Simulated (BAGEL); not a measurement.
# C2H4BCl (SMILES ClB1CC1) at HF/6-31G(d) (density fitting with qzvpp-jkfit, spherical functions)

Aim: the vertical electron affinity of C2H4BCl at HF/6-31G* (density fitting with qzvpp-jkfit, spherical functions), from 2 runs. 

Program for the calculation: BAGEL 1.2.2.

7 further runs of the same task are left out: 6 that didn't finish, 1 set aside as unsound or not needed.

### 1 Starting point

The species is C2H4BCl (8 atoms), meant as a singlet with charge 0. As SMILES, `ClB1CC1`. Geometry: relaxed at PBE0-D4/def2-TZVP.

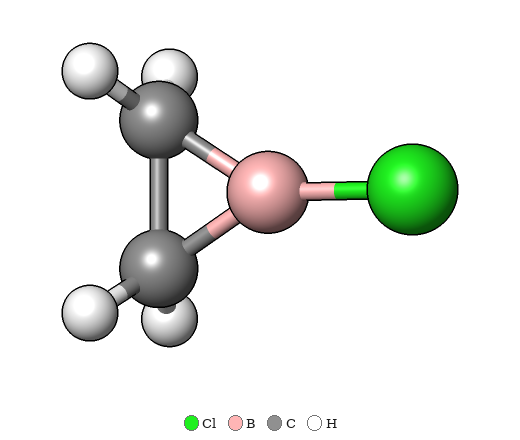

Viewed from a chosen angle; chlorine green, boron pink, carbon grey, hydrogen white.

### 2 The energy at HF/6-31G(d) (density fitting with qzvpp-jkfit, spherical functions)

Contents of hf.json:

```json
{ "bagel": [

{
  "title": "molecule",
  "basis": "6-31gs.json",
  "df_basis": "qzvpp-jkfit",
  "angstrom": "true",
  "geometry": [
    { "atom": "Cl", "xyz": [   -2.493000,    0.742700,   -0.419700 ] },
    { "atom": "B", "xyz": [   -0.868600,    0.256400,   -0.152000 ] },
    { "atom": "C", "xyz": [    0.564700,    0.635200,    0.151600 ] },
    { "atom": "C", "xyz": [    0.151300,   -0.857000,   -0.051400 ] },
    { "atom": "H", "xyz": [    1.189700,    1.082900,   -0.616100 ] },
    { "atom": "H", "xyz": [    0.853700,    0.935000,    1.155100 ] },
    { "atom": "H", "xyz": [    0.515300,   -1.352300,   -0.947300 ] },
    { "atom": "H", "xyz": [    0.179100,   -1.500100,    0.823900 ] }
  ]
},
{
  "title": "hf"
},
{
  "title": "print",
  "file": "orbitals.molden",
  "orbitals": "true"
}

]}
```

The basis set 6-31G* is read from a file made from the Basis Set Exchange's data (not shown).

Started as:

```sh
$ BAGEL_NUM_THREADS=1 BAGEL hf.json > hf.out
```

The program printed:

```text
* using 1 threads per process

  ===============================================================
  ===============================================================

  *** Geometry ***

  { "atom" : "Cl", "xyz" : [     -4.711087,      1.403500,     -0.793118 ] },
  { "atom" : "B", "xyz" : [     -1.641416,      0.484526,     -0.287238 ] },
  { "atom" : "C", "xyz" : [      1.067128,      1.200354,      0.286482 ] },
  { "atom" : "C", "xyz" : [      0.285916,     -1.619495,     -0.097132 ] },
  { "atom" : "H", "xyz" : [      2.248207,      2.046384,     -1.164260 ] },
  { "atom" : "H", "xyz" : [      1.613259,      1.766894,      2.182823 ] },
  { "atom" : "H", "xyz" : [      0.973776,     -2.555477,     -1.790138 ] },
  { "atom" : "H", "xyz" : [      0.338450,     -2.834778,      1.556945 ] },

  Number of auxiliary basis functions:      425

  Since a DF basis is specified, we compute 2- and 3-index integrals:
    o Being stored without compression. Storage requirement is 0.016 GB

  Number of basis functions:       68
  Number of electrons      :       38

    * METHOD: MOLECULE                             0.17

  *** RHF ***

  === Nuclear Repulsion ===
   127.0722980802

      * DIIS with orbital gradients will be used.

  === RHF iteration (6-31gs.json) ===
      0       -562.11796210          0.01563964           0.03
      1       -562.20217688          0.00621987           0.03
      2       -562.21418936          0.00169637           0.03
      3       -562.21549308          0.00021220           0.03
      4       -562.21552667          0.00007522           0.03
      5       -562.21553048          0.00001793           0.03
      6       -562.21553066          0.00000548           0.03
      7       -562.21553067          0.00000117           0.03
      8       -562.21553067          0.00000022           0.03
      9       -562.21553067          0.00000008           0.03
     10       -562.21553067          0.00000003           0.03
     11       -562.21553067          0.00000001           0.03
    * SCF iteration converged.

    * Permanent dipole moment:
           (   -0.444419,     0.133019,    -0.073248) a.u.

    * METHOD: HF                                   0.51

    * METHOD: PRINT                                0.01

  ===============================================================
```

It took 0.81 s on 1 thread of Arm Neoverse V1, shared host.

### 3 The doublet anion at the same level

Contents of job.json:

```json
{ "bagel" : [

{
  "title" : "molecule",
  "basis" : "6-31gs.json",
  "df_basis" : "qzvpp-jkfit",
  "angstrom" : true,
  "geometry" : [
    { "atom" : "Cl", "xyz" : [      -2.493000,       0.742700,      -0.419700 ] },
    { "atom" : "B", "xyz" : [      -0.868600,       0.256400,      -0.152000 ] },
    { "atom" : "C", "xyz" : [       0.564700,       0.635200,       0.151600 ] },
    { "atom" : "C", "xyz" : [       0.151300,      -0.857000,      -0.051400 ] },
    { "atom" : "H", "xyz" : [       1.189700,       1.082900,      -0.616100 ] },
    { "atom" : "H", "xyz" : [       0.853700,       0.935000,       1.155100 ] },
    { "atom" : "H", "xyz" : [       0.515300,      -1.352300,      -0.947300 ] },
    { "atom" : "H", "xyz" : [       0.179100,      -1.500100,       0.823900 ] }
  ]
},

{
  "title" : "uhf",
  "charge" : -1,
  "nopen" : 1
},

{
  "title" : "print",
  "file" : "orbitals.molden",
  "orbitals" : true
}

]}
```

The basis set 6-31G* is read from a file made from the Basis Set Exchange's data (not shown).

Started as:

```sh
$ BAGEL_NUM_THREADS=1 BAGEL job.json > job.out
```

The program printed:

```text
* using 1 threads per process

  ===============================================================
  ===============================================================

  *** Geometry ***

  { "atom" : "Cl", "xyz" : [     -4.711087,      1.403500,     -0.793118 ] },
  { "atom" : "B", "xyz" : [     -1.641416,      0.484526,     -0.287238 ] },
  { "atom" : "C", "xyz" : [      1.067128,      1.200354,      0.286482 ] },
  { "atom" : "C", "xyz" : [      0.285916,     -1.619495,     -0.097132 ] },
  { "atom" : "H", "xyz" : [      2.248207,      2.046384,     -1.164260 ] },
  { "atom" : "H", "xyz" : [      1.613259,      1.766894,      2.182823 ] },
  { "atom" : "H", "xyz" : [      0.973776,     -2.555477,     -1.790138 ] },
  { "atom" : "H", "xyz" : [      0.338450,     -2.834778,      1.556945 ] },

  Number of auxiliary basis functions:      425

  Since a DF basis is specified, we compute 2- and 3-index integrals:
    o Being stored without compression. Storage requirement is 0.016 GB

  Number of basis functions:       68
  Number of electrons      :       38

    * METHOD: MOLECULE                             0.17

  *** Open-shell HF ***

  === Nuclear Repulsion ===
   127.0722980802

      * DIIS with orbital gradients will be used.

  === UHF iteration (6-31gs.json) ===
      0       -561.98477429          0.03963843           0.07
      1       -562.11388678          0.01905231           0.07
      2       -562.13767999          0.00957433           0.07
      3       -562.14508032          0.00115704           0.07
      4       -562.14556308          0.00021148           0.07
      5       -562.14563043          0.00010083           0.07
      6       -562.14566438          0.00002600           0.07
      7       -562.14567174          0.00000980           0.07
      8       -562.14567374          0.00000322           0.07
      9       -562.14567451          0.00000138           0.07
     10       -562.14567472          0.00000072           0.07
     11       -562.14567479          0.00000034           0.07
     12       -562.14567481          0.00000011           0.07
     13       -562.14567481          0.00000007           0.07
     14       -562.14567481          0.00000004           0.07
     15       -562.14567481          0.00000002           0.07
     16       -562.14567481          0.00000000           0.07
    * SCF iteration converged.

    * S^2 (UHF) is 0.7664

    * Permanent dipole moment:
           (    0.168263,    -0.050429,     0.027756) a.u.

    * METHOD: UHF                                  1.26

    * METHOD: PRINT                                0.01

  ===============================================================
```

It took 1.6 s on 1 thread of Arm Neoverse V1, shared host.

### 4 Results

Level: HF/6-31G* (density fitting with qzvpp-jkfit, spherical functions).

```
                                         quantity          value
                    singlet C2H4BCl: total energy  -562.21553 Eh
                   singlet C2H4BCl: dipole moment         1.19 D
                     singlet C2H4BCl: HOMO energy      -10.26 eV
                     singlet C2H4BCl: LUMO energy        3.01 eV
                   singlet C2H4BCl: HOMO–LUMO gap       13.27 eV
                      doublet anion: total energy  -562.14567 Eh
                              doublet anion: ⟨S²⟩          0.766
vertical electron affinity (to the doublet anion)      -1.901 eV
```

What this shows: The anion lies 1.90 eV (44 kcal/mol) above the neutral: the electron isn't bound at this level, and such a value depends on the basis. Without diffuse functions anions come out too high. Hartree–Fock misses the correlation that binds many anions.
